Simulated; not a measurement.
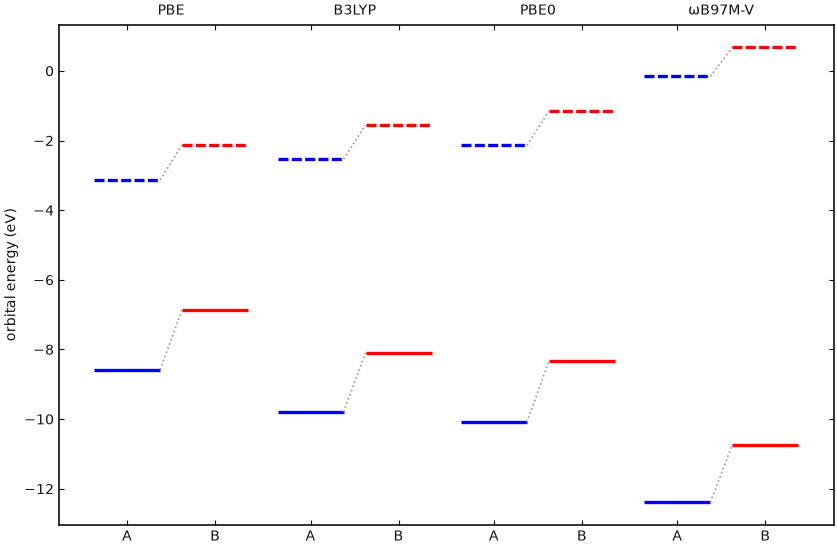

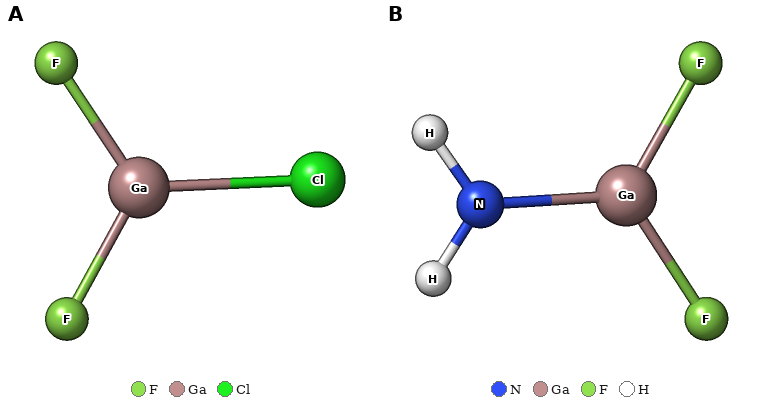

One change: A, GaClF₂ (SMILES [F][Ga]([F])[Cl]), becomes B, GaNH₂F₂ (SMILES [NH2][Ga]([F])[F]). Cl on Ga is replaced by NH₂. HOMO (solid) and LUMO (dashed) computed in def2-TZVPP at PBE0-D4/def2-TZVP geometries, both minima by their frequencies, gas phase. Empty levels above zero depend strongly on the basis.

Question: What does the change do to HOMO and LUMO?

Answer: PBE: the HOMO rises by 1.72 eV, the LUMO rises by 1.01 eV, and the separation goes from 5.45 to 4.74 eV. B3LYP: the HOMO rises by 1.70 eV, the LUMO rises by 0.98 eV, and the separation goes from 7.27 to 6.55 eV. PBE0: the HOMO rises by 1.75 eV, the LUMO rises by 0.99 eV, and the separation goes from 7.95 to 7.18 eV. ωB97M-V: the HOMO rises by 1.65 eV, the LUMO rises by 0.83 eV, and the separation goes from 12.23 to 11.41 eV.

Question: Do the functionals agree on the effect?

Answer: They agree on the direction for both levels; the HOMO shift lies between 1.65 and 1.75 eV and the LUMO shift between 0.83 and 1.01 eV, while the separations themselves differ by up to 6.8 eV between functionals.
